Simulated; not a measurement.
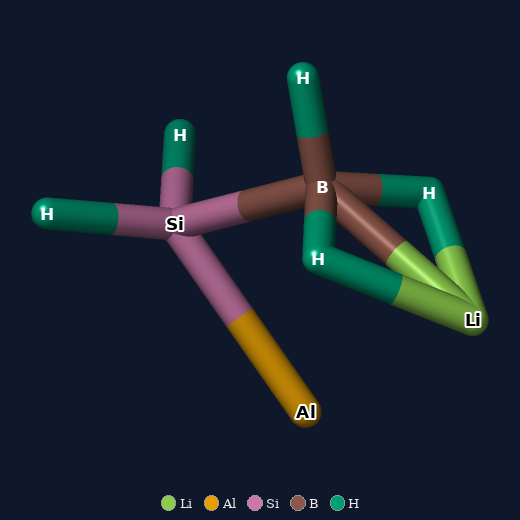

The geometry was computed by an optimisation with PBE0-D4/def2-TZVP. No frequency run is at hand to confirm it as a minimum. Method: RKS PBE0-D4/def2-TZVP.

**Give the dispersion correction at this level.**

−16.9 kJ/mol.

**What is the dipole moment?**

5.02 D.

Timing: the PBE0-D4/def2-TZVP run behind this (9 atoms in its input) took 31 s of wall time on 2 threads of Arm Neoverse V1. The host was shared, and the program was a development build.
